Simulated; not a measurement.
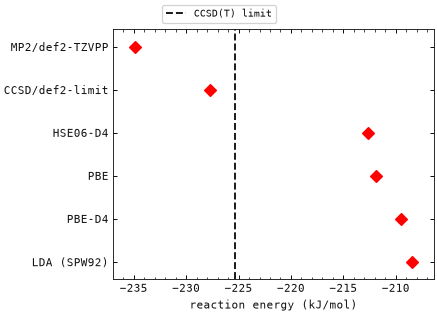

Electronic reaction energy of C₂H₈AlB ([BH2][Al]([CH3])[CH3]) + HF (F) → C₂H₆AlF ([CH3][Al]([CH3])[F]) + BH₃ (B) (SMILES in brackets) at several levels (functionals in def2-TZVPP unless a basis is named), isolated molecules at PBE0-D4 triple-zeta geometries, minima by their frequencies, no zero-point or thermal terms. The line is frozen-core CCSD(T) at the basis limit (MP2 extrapolated from triple and quadruple zeta, plus CCSD(T) less MP2 in a smaller set). No dispersion term is added to PBE. The distance of MP2/def2-TZVPP to the limit includes basis error.

> What range do the values span, the line included?

From −234.9 kJ/mol (MP2/def2-TZVPP) to −208.5 kJ/mol (LDA (SPW92)).

> What do zero-point energy and temperature add?

Zero-point change 0.5 kJ/mol; at 298.15 K and 1 bar the CCSD(T) limit plus thermal terms gives an enthalpy of reaction of −226.7 and a free energy of −227.1 kJ/mol (harmonic PBE0-D4 modes, ideal gas).
